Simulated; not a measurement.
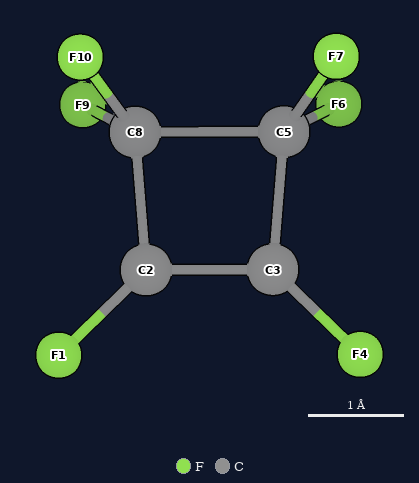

**Figure 1.** The structure as given in the input (ball-and-stick view, seen at a tilt; atoms are numbered from 1 in the order of the input).

## Geometry relaxation of C4F6 (charge +1)

C4F6, charge +1, multiplicity 2, computed with r2SCAN/def2-SVP, UKS.

The geometry comes from this level: PBE0-D4/def2-TZVP. Figures and captions count atoms from 1; the log counts them from 0 in places.

**Log**
```
The last accepted step is kept in runs//last_step.txt (removed where the run ends without a failure and the disk answers)
Functional definition: r2SCAN
  name "r2SCAN"
  parameter k0 = 0.174
  parameter k1 = 0.065
  parameter a1 = 4.9479
  exchange = r2scan_x(k0 = k0, k1 = k1, a1 = a1)
  correlation = r2scan_c
1520 factors; their error is unknown
mean field evaluation 1: about -20406.2009 eV, gradient 3.9e1 eV
mean field evaluation 2: about -20397.2854 eV, gradient 6.3e1 eV
mean field evaluation 4: about -20410.8712 eV, gradient 2.3e0 eV
mean field evaluation 8: about -20410.9173 eV, gradient 1.6e-1 eV
mean field evaluation 16: about -20410.7828 eV, gradient 5.0e-3 eV
mean field evaluation 32: about -20410.7886 eV, gradient 1.5e-5 eV
mean field evaluation 64: about -20407.7101 eV, gradient 1.4e1 eV
mean field -20410.78862977 eV, -750.0826472144 hartree, gradient 2.4e-6 eV, S^2 0.753698; 10 other end points of the search recorded, 0 dependent functions left out
the calculation of the forces begins
reference -20410.78863389 eV, -750.0826473658 hartree; 39, 38 occupied and 101, 102 virtual orbitals, 1520 factors
relax step   1: F+E_penalty+E_count = -20410.78862977 eV  Δ(F+E_penalty+E_count) = +0.000e0 eV  max|allowed force component| = 5.315e0 eV/Å  Δτ_max = 0.0000 Å  (276 SCF iters, accepted)
these checks for a lower state are left out or cut short: starts, cluster_reference, orbital_swaps, neighbouring_geometries, increment
1520 factors; their error is unknown
mean field -20411.14832159 eV, -750.0958656452 hartree, gradient 7.5e-6 eV, S^2 0.753874; 1 other end points of the search recorded, 0 dependent functions left out
the calculation of the forces begins
reference -20411.14832579 eV, -750.0958657994 hartree; 39, 38 occupied and 101, 102 virtual orbitals, 1520 factors
relax step   2: F+E_penalty+E_count = -20411.14832159 eV  Δ(F+E_penalty+E_count) = -3.597e-1 eV  max|allowed force component| = 2.476e0 eV/Å  Δτ_max = 0.0361 Å  (64 SCF iters, accepted)
these checks for a lower state are left out or cut short: starts, cluster_reference, orbital_swaps, neighbouring_geometries, increment
1520 factors; their error is unknown
mean field evaluation 96: about -20411.2626 eV, gradient 5.1e0 eV
mean field -20411.25483526 eV, -750.0997799505 hartree, gradient 1.8e-5 eV, S^2 0.754292; 0 other end points of the search recorded, 0 dependent functions left out
the calculation of the forces begins
reference -20411.25483954 eV, -750.0997801076 hartree; 39, 38 occupied and 101, 102 virtual orbitals, 1520 factors
relax step   3: F+E_penalty+E_count = -20411.25483526 eV  Δ(F+E_penalty+E_count) = -1.065e-1 eV  max|allowed force component| = 2.941e-1 eV/Å  Δτ_max = 0.0242 Å  (46 SCF iters, accepted)
these checks for a lower state are left out or cut short: starts, cluster_reference, orbital_swaps, neighbouring_geometries, increment
1520 factors; their error is unknown
mean field -20411.25858916 eV, -750.0999179036 hartree, gradient 1.5e-5 eV, S^2 0.754356; 0 other end points of the search recorded, 0 dependent functions left out
the calculation of the forces begins
reference -20411.25859344 eV, -750.0999180608 hartree; 39, 38 occupied and 101, 102 virtual orbitals, 1520 factors
relax step   4: F+E_penalty+E_count = -20411.25858916 eV  Δ(F+E_penalty+E_count) = -3.754e-3 eV  max|allowed force component| = 5.578e-2 eV/Å  Δτ_max = 0.0135 Å  (47 SCF iters, accepted)
these checks for a lower state are left out or cut short: starts, cluster_reference, orbital_swaps, neighbouring_geometries, increment
1520 factors; their error is unknown
mean field -20411.25993424 eV, -750.0999673344 hartree, gradient 2.0e-5 eV, S^2 0.754339; 0 other end points of the search recorded, 0 dependent functions left out
the calculation of the forces begins
reference -20411.25993851 eV, -750.0999674914 hartree; 39, 38 occupied and 101, 102 virtual orbitals, 1520 factors
relax step   5: F+E_penalty+E_count = -20411.25993424 eV  Δ(F+E_penalty+E_count) = -1.345e-3 eV  max|allowed force component| = 5.813e-2 eV/Å  Δτ_max = 0.0237 Å  (45 SCF iters, accepted)
these checks for a lower state are left out or cut short: starts, cluster_reference, orbital_swaps, neighbouring_geometries, increment
1520 factors; their error is unknown
mean field evaluation 128: about -20411.2603 eV, gradient 3.1e-4 eV
mean field -20411.26025539 eV, -750.0999791365 hartree, gradient 2.1e-5 eV, S^2 0.754352; 0 other end points of the search recorded, 0 dependent functions left out
the calculation of the forces begins
reference -20411.26025966 eV, -750.0999792935 hartree; 39, 38 occupied and 101, 102 virtual orbitals, 1520 factors
relax step   6: F+E_penalty+E_count = -20411.26025539 eV  Δ(F+E_penalty+E_count) = -3.212e-4 eV  max|allowed force component| = 1.306e-2 eV/Å  Δτ_max = 0.0062 Å  (46 SCF iters, accepted)
these checks for a lower state are left out or cut short: starts, cluster_reference, orbital_swaps, neighbouring_geometries, increment
1520 factors; their error is unknown
mean field -20411.26025934 eV, -750.0999792816 hartree, gradient 9.8e-6 eV, S^2 0.754353; 0 other end points of the search recorded, 0 dependent functions left out
the calculation of the forces begins
reference -20411.26026361 eV, -750.0999794386 hartree; 39, 38 occupied and 101, 102 virtual orbitals, 1520 factors
relax step   7: F+E_penalty+E_count = -20411.26025934 eV  Δ(F+E_penalty+E_count) = -3.950e-6 eV  max|allowed force component| = 1.775e-3 eV/Å  Δτ_max = 0.0005 Å  (36 SCF iters, accepted)
1520 factors; their error is unknown
mean field evaluation 160: about -20411.2603 eV, gradient 3.9e-4 eV
```

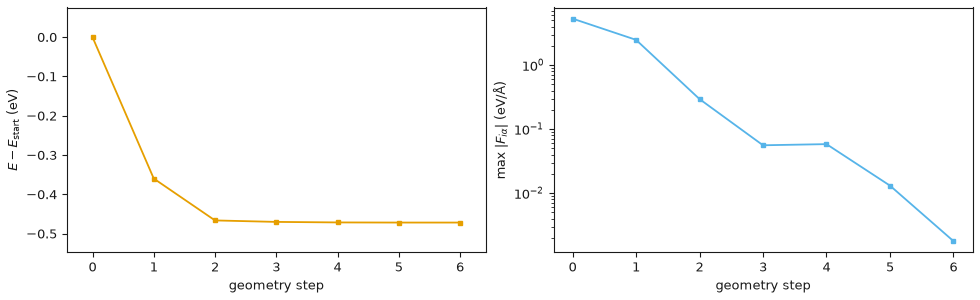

**Figure 2.** Progress of the relaxation, step by step (the first geometry is step 0 here and step 1 in the log).

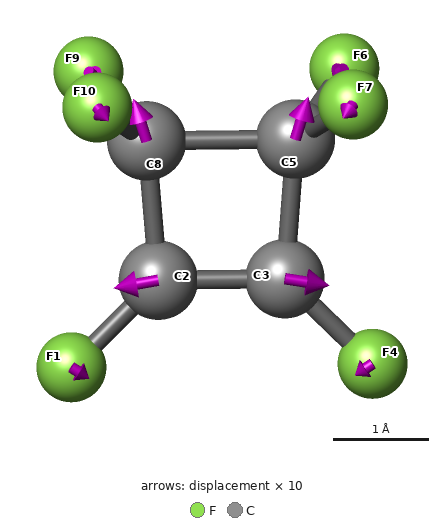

**Figure 3.** The starting structure with the displacements as pink arrows, magnified 10 times (ball-and-stick view, seen at a tilt). The two geometries are laid on each other by the best rigid fit. The largest moves after the best rigid fit, 0.048 Å, are those of C2, C3, C5 and C8. Largest moves by element: C 0.048 Å, F 0.023 Å. Among the contacts that change: C2–C3 1.334 → 1.429 Å, C2–C8 1.496 → 1.547 Å, C3–F4 1.301 → 1.258 Å, C5–C8 1.568 → 1.595 Å. Among the angles that change: F9–C8–F10 107.6° → 112.4°, F4–C3–C5 130.6° → 134.2°, C2–C8–F9 116.5° → 113.5°. The energy falls by 0.472 eV in 6 geometry steps. The largest force component goes from 5.3 to 0.0018 eV/Å. (Atoms are counted from 1 in the order of the input.)

```
mean field -20411.26025934 eV, -750.0999792816 hartree, gradient 9.8e-6 eV, S^2 0.754353; 4 other end points of the search recorded, 0 dependent functions left out
the calculation of the forces begins
reference -20411.26026361 eV, -750.0999794386 hartree; 39, 38 occupied and 101, 102 virtual orbitals, 1520 factors
Total energy: -20411.26026361 eV, -750.0999794386 hartree
Atom 0 at    -0.084046    -2.319165     0.744568 Å, force    -0.000113     0.001536    -0.000612 eV/Å
Atom 1 at    -0.072162    -1.137035     0.313187 Å, force     0.000056    -0.000274    -0.000791 eV/Å
Atom 2 at    -0.627689    -0.525362    -0.852096 Å, force    -0.000717    -0.000516    -0.000168 eV/Å
Atom 3 at    -1.303387    -0.976637    -1.813050 Å, force     0.000692     0.000300     0.000993 eV/Å
Atom 4 at    -0.085704     0.874862    -0.477857 Å, force    -0.001736    -0.000832    -0.001393 eV/Å
Atom 5 at    -1.033543     1.755400    -0.223911 Å, force     0.000602    -0.000377     0.000270 eV/Å
Atom 6 at     0.813443     1.334716    -1.325338 Å, force     0.001064     0.000531    -0.000147 eV/Å
Atom 7 at     0.534739     0.191701     0.823595 Å, force    -0.000053    -0.001433     0.001775 eV/Å
Atom 8 at     0.005565     0.611067     1.955988 Å, force    -0.000098     0.000585     0.000611 eV/Å
Atom 9 at     1.852764     0.190453     0.854904 Å, force     0.000302     0.000481    -0.000538 eV/Å
Dipole moment:    -0.289311    -0.687359    -0.222855 e Å
```

**Trajectory as extended XYZ (Å, eV, eV/Å), 7 frames, from step=1 to step=7**
```
10
Properties=species:S:1:pos:R:3:forces:R:3 step=1 energy=-20410.78863
F    -0.0721   -2.3162    0.7636   -0.2229   1.7352  -0.8484
C    -0.0875   -1.1098    0.2770    1.4128  -4.3915   4.0818
C    -0.6063   -0.5385   -0.8114   -3.0663   0.5407  -5.3147
F    -1.3059   -0.9576   -1.8251    0.9603   0.4319   1.6342
C    -0.0972    0.8289   -0.4795    0.3739   2.9251  -0.7960
F    -1.0217    1.7685   -0.2368    0.1114  -1.0185  -0.0254
F     0.8018    1.3535   -1.3239   -0.2622  -0.8059   0.5514
C     0.5125    0.1576    0.7994    1.7392   1.4212   2.0702
F     0.0266    0.6144    1.9620   -0.2452  -0.6258  -0.7738
F     1.8500    0.1993    0.8748   -0.8010  -0.2124  -0.5792
10
Properties=species:S:1:pos:R:3:forces:R:3 step=2 energy=-20411.14832
F    -0.0854   -2.3046    0.7758   -0.1055   0.8298  -0.4987
C    -0.0721   -1.1218    0.2943    0.5764  -2.1539   1.8313
C    -0.6106   -0.5289   -0.8353   -1.4768   0.1072  -2.4762
F    -1.3191   -0.9461   -1.8126    0.5191   0.1420   0.8116
C    -0.0886    0.8487   -0.4847    0.2625   1.4688  -0.1971
F    -1.0428    1.7464   -0.2559    0.0957  -0.4794   0.0513
F     0.8180    1.3496   -1.3168   -0.1566  -0.4058   0.2239
C     0.5284    0.1694    0.8095    0.7967   0.8800   0.9250
F     0.0166    0.5801    1.9663   -0.1253  -0.2360  -0.4129
F     1.8555    0.2073    0.8594   -0.3862  -0.1527  -0.2582
10
Properties=species:S:1:pos:R:3:forces:R:3 step=3 energy=-20411.25483
F    -0.0927   -2.3030    0.7661   -0.0227  -0.2941   0.0667
C    -0.0655   -1.1358    0.3097    0.0209   0.1737  -0.0659
C    -0.6204   -0.5248   -0.8544    0.1144   0.0709   0.1298
F    -1.3175   -0.9543   -1.8035   -0.1561  -0.1472  -0.2130
C    -0.0795    0.8709   -0.4810   -0.0558   0.0602  -0.0742
F    -1.0487    1.7364   -0.2477    0.0379   0.0410   0.0589
F     0.8238    1.3408   -1.3172    0.0122   0.0273  -0.0010
C     0.5397    0.1891    0.8179    0.0284  -0.0322   0.1020
F     0.0040    0.5774    1.9603    0.0027   0.0798  -0.0149
F     1.8569    0.2033    0.8498    0.0182   0.0206   0.0117
10
Properties=species:S:1:pos:R:3:forces:R:3 step=4 energy=-20411.25859
F    -0.0938   -2.3139    0.7637   -0.0156   0.0160  -0.0558
C    -0.0661   -1.1401    0.3098    0.0015   0.0154  -0.0025
C    -0.6223   -0.5277   -0.8570    0.0078   0.0085   0.0106
F    -1.3204   -0.9632   -1.8096    0.0298  -0.0340   0.0396
C    -0.0805    0.8721   -0.4822   -0.0096   0.0095   0.0276
F    -1.0424    1.7424   -0.2374    0.0324  -0.0149   0.0085
F     0.8241    1.3444   -1.3158   -0.0232  -0.0100  -0.0082
C     0.5402    0.1887    0.8198   -0.0210   0.0221   0.0035
F     0.0038    0.5906    1.9571    0.0122   0.0072  -0.0338
F     1.8574    0.2067    0.8517   -0.0143  -0.0198   0.0105
10
Properties=species:S:1:pos:R:3:forces:R:3 step=5 energy=-20411.25993
F    -0.0894   -2.3196    0.7412    0.0112   0.0011   0.0146
C    -0.0717   -1.1368    0.3116    0.0303  -0.0149   0.0581
C    -0.6262   -0.5261   -0.8517   -0.0209   0.0413  -0.0489
F    -1.3050   -0.9811   -1.8089   -0.0010   0.0146  -0.0113
C    -0.0843    0.8760   -0.4779   -0.0164  -0.0442  -0.0112
F    -1.0336    1.7545   -0.2262   -0.0286   0.0217   0.0190
F     0.8141    1.3377   -1.3237    0.0320   0.0051  -0.0211
C     0.5361    0.1929    0.8236   -0.0192  -0.0412  -0.0166
F     0.0069    0.6090    1.9562   -0.0248   0.0175   0.0271
F     1.8532    0.1935    0.8559    0.0374  -0.0009  -0.0098
10
Properties=species:S:1:pos:R:3:forces:R:3 step=6 energy=-20411.26026
F    -0.0843   -2.3191    0.7447   -0.0005   0.0011  -0.0021
C    -0.0721   -1.1372    0.3129    0.0063  -0.0013   0.0131
C    -0.6277   -0.5256   -0.8521   -0.0014   0.0103  -0.0097
F    -1.3039   -0.9766   -1.8129    0.0010  -0.0008   0.0021
C    -0.0855    0.8748   -0.4780   -0.0018  -0.0045   0.0016
F    -1.0335    1.7552   -0.2241   -0.0015   0.0008   0.0003
F     0.8137    1.3350   -1.3251    0.0007  -0.0012  -0.0013
C     0.5349    0.1917    0.8236   -0.0023  -0.0032  -0.0045
F     0.0055    0.6108    1.9560   -0.0013   0.0000   0.0011
F     1.8529    0.1910    0.8550    0.0009  -0.0011  -0.0006
10
Properties=species:S:1:pos:R:3:forces:R:3 step=7 energy=-20411.26026
F    -0.0840   -2.3192    0.7446   -0.0001   0.0015  -0.0006
C    -0.0722   -1.1370    0.3132    0.0001  -0.0003  -0.0008
C    -0.6277   -0.5254   -0.8521   -0.0007  -0.0005  -0.0002
F    -1.3034   -0.9766   -1.8131    0.0007   0.0003   0.0010
C    -0.0857    0.8749   -0.4779   -0.0017  -0.0008  -0.0014
F    -1.0335    1.7554   -0.2239    0.0006  -0.0004   0.0003
F     0.8134    1.3347   -1.3253    0.0011   0.0005  -0.0001
C     0.5347    0.1917    0.8236   -0.0001  -0.0014   0.0018
F     0.0056    0.6111    1.9560   -0.0001   0.0006   0.0006
F     1.8528    0.1905    0.8549    0.0003   0.0005  -0.0005
```

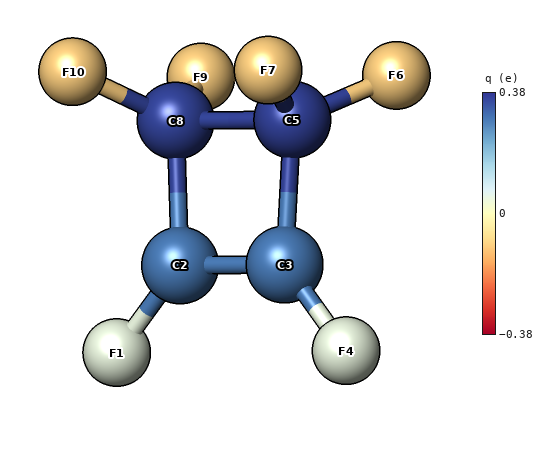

**Figure 4.** Mulliken charges, as the colour of each atom (ball-and-stick view, seen at a tilt; atoms are numbered from 1 in the order of the input). By element: F −0.10 to +0.05 and C +0.29 to +0.36 e.

The run was set up as follows.

**Input file**
```yaml
crystal:
  periodic: [false, false, false]
  atoms:
    - {symbol: F, position_ang: [-0.072120, -2.316230, 0.763630]}
    - {symbol: C, position_ang: [-0.087540, -1.109800, 0.277030]}
    - {symbol: C, position_ang: [-0.606330, -0.538520, -0.811440]}
    - {symbol: F, position_ang: [-1.305940, -0.957560, -1.825060]}
    - {symbol: C, position_ang: [-0.097240, 0.828870, -0.479530]}
    - {symbol: F, position_ang: [-1.021680, 1.768480, -0.236800]}
    - {symbol: F, position_ang: [0.801770, 1.353470, -1.323900]}
    - {symbol: C, position_ang: [0.512470, 0.157580, 0.799350]}
    - {symbol: F, position_ang: [0.026610, 0.614420, 1.961950]}
    - {symbol: F, position_ang: [1.849980, 0.199290, 0.874760]}
basis:
  gaussian:
    orbitals: def2-SVP
total_charge: 1
magnetization:
  spin_polarized: true
  initial_magnetization: 1
hamiltonian:
  xc: r2scan
relax: {}
```

Launched with:
```bash
dft run molecule.yaml --threads 8 --pin off --max-ram 17400MiB --events-out events.jsonl --progress --plain --runs-dir runs
```

**Results in brief**

```csv
quantity,value
outcome,converged
total energy,−750.099979 hartree
basis functions,140
largest force,0.002 eV/Å
⟨S²⟩,0.754
SCF solution under orbital rotations,stable
hardware,"8 threads of AMD EPYC (Zen 5), 64 GiB of memory available, shared host"
wall time,14 s (CPU time 97 s)
peak memory,0.52 GiB
```
